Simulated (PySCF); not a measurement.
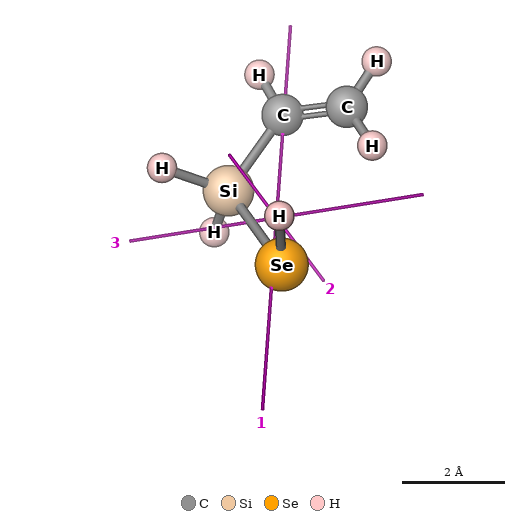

The three principal axes of inertia are drawn and numbered. Atoms fade into the background with distance from the viewer. Computed geometry: PBE0-D3(BJ)/def2-SVP optimisation. No frequency run is at hand to confirm it as a minimum. Masses are those of the most abundant isotopes; constants are for the rigid equilibrium geometry.

Q: Which line is the a axis (least moment of inertia), which b and which c?

A: a is line 1, b is line 3, c is line 2; the moments are 76.4, 279, 345 u Å².

Q: What kind of rotor is it, and what are its rotational constants in cm⁻¹?

A: An asymmetric top (C1): A = 0.221, B = 0.0605, C = 0.0488 cm⁻¹. Ray's parameter κ is −0.86, close to the prolate limit.

Timing: the PBE0-D3(BJ)/def2-SVP geometry optimisation behind this (10 atoms in its input) took 34 s on one thread of Arm Neoverse V2, with a peak memory of 0.45 GiB. The host was shared with other jobs, which can slow a run.
